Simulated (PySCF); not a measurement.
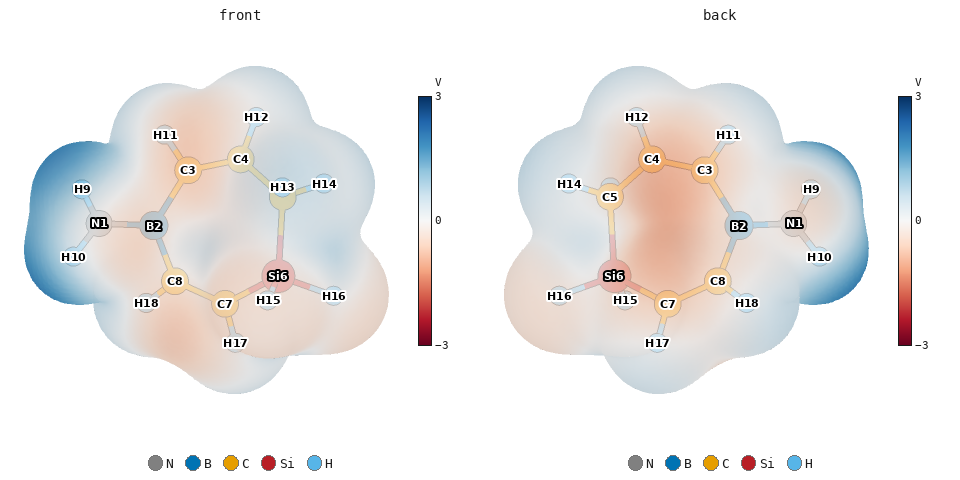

Figure. C5H10BNSi (SMILES NB1C=CC[SiH2]C=C1). The electrostatic potential painted on the density surface at 0.002 e/bohr³, seen from the front and from behind; red is negative and blue positive.

Geometry: GFN2-xTB.

Method: PBE/pcSseg-1, SCF density, in a dimethylsulfoxide solvent model, non-relativistic in PySCF.

```yaml
atoms:
  - { symbol: N, position_ang: [2.6345, -0.4622, 0.4170] }
  - { symbol: B, position_ang: [1.3963, -0.2141, -0.1652] }
  - { symbol: C, position_ang: [0.4686, -1.4328, -0.4729] }
  - { symbol: C, position_ang: [-0.8400, -1.6076, -0.3177] }
  - { symbol: C, position_ang: [-1.8360, -0.7100, 0.3455] }
  - { symbol: Si, position_ang: [-1.5449, 1.1761, 0.4612] }
  - { symbol: C, position_ang: [-0.0829, 1.8699, -0.4834] }
  - { symbol: C, position_ang: [1.0825, 1.2422, -0.6416] }
  - { symbol: H, position_ang: [2.9255, -1.3703, 0.7389] }
  - { symbol: H, position_ang: [3.3133, 0.2557, 0.6084] }
  - { symbol: H, position_ang: [0.9964, -2.2779, -0.9121] }
  - { symbol: H, position_ang: [-1.2789, -2.5499, -0.6412] }
  - { symbol: H, position_ang: [-1.9710, -1.0858, 1.3656] }
  - { symbol: H, position_ang: [-2.7999, -0.8740, -0.1445] }
  - { symbol: H, position_ang: [-1.3975, 1.5367, 1.8860] }
  - { symbol: H, position_ang: [-2.7611, 1.8407, -0.0447] }
  - { symbol: H, position_ang: [-0.1916, 2.8857, -0.8536] }
  - { symbol: H, position_ang: [1.8866, 1.7775, -1.1457] }
```

Question: Describe the electrostatic potential map.

Answer: The most negative region (about −1.2 V, or −28 kcal/mol for a unit charge) lies over the π face of C3, C4, C7 and C8, the most positive (about +2.0 V, or +46 kcal/mol for a unit charge) over H9 and H10.

Run time: the PBE/pcSseg-1 NMR shielding run behind this (18 atoms in its input) took 29 s on one thread of Intel Xeon Platinum 8488C, with a peak memory of 0.9 GiB. The host was shared with other jobs, which can slow a run.
